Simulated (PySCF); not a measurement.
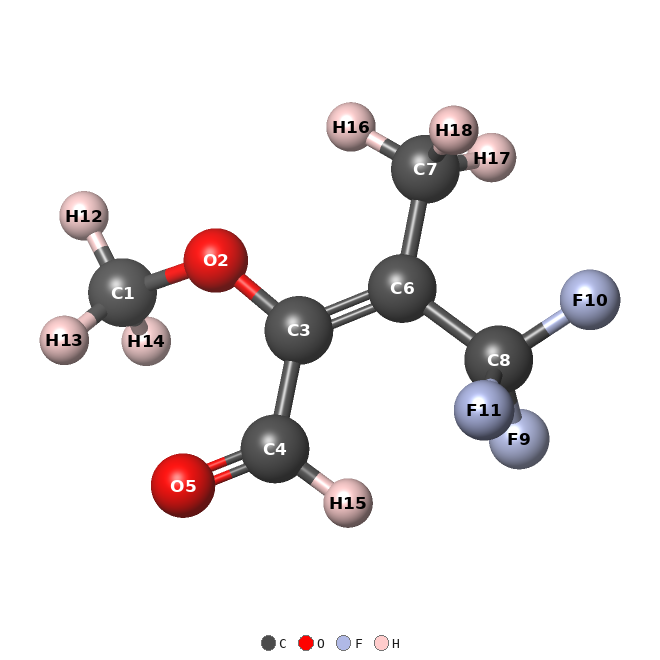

The computed structure is the end point of a PBE0-D3(BJ)/def2-SVP optimisation. No frequency run is at hand to confirm it as a minimum. Electric field gradients from the ground-state density, PBE0/pcSseg-1 in acetonitrile (IEF-PCM) (PySCF 2.14.0), non-relativistic apart from any core potentials.

Give the largest field-gradient component, the quadrupole coupling constant and the asymmetry for 17O at O2 (Q = −25.6 mb), 17O at O5 (Q = −25.6 mb), 2H at H12 (Q = 2.86 mb), 2H at H13 (Q = 2.86 mb).

```
atom  V_zz (a.u.)  e²qQ/h (MHz)     η
  O2        1.966        −11.82  0.69
  O5       −2.039         12.27  0.47
 H12        0.285         0.191  0.09
 H13        0.285         0.192  0.10
```

The PBE0/pcSseg-1 NMR shielding run behind this (18 atoms in its input) needed 1.8 min on one thread (processor not recorded).
